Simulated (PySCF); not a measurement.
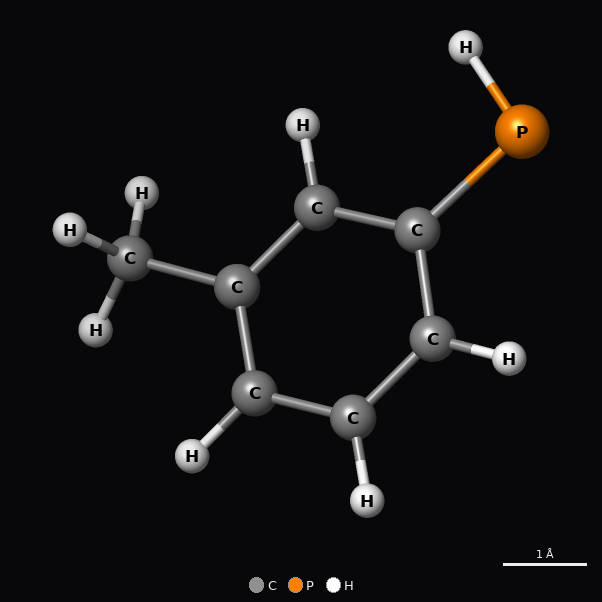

Every bond is drawn as one stick, whatever its order.

Charge −1, singlet. The computed structure is the end point of a GFN2-xTB optimisation. No frequency run is at hand to confirm it as a minimum.

What does the picture show?

Formula C₇H₈P⁻. SMILES: `Cc1cccc([PH-])c1`. Independent rings (smallest set): 1 of 6 members, 1 of them aromatic. This geometry has C1 symmetry. Coordination: 1 C tetrahedral; 6 C trigonal planar; 1 P bent.

The TDDFT B3LYP/def2-SVPD run behind this (16 atoms in its input) took 96 s of wall time on one thread (processor not recorded).
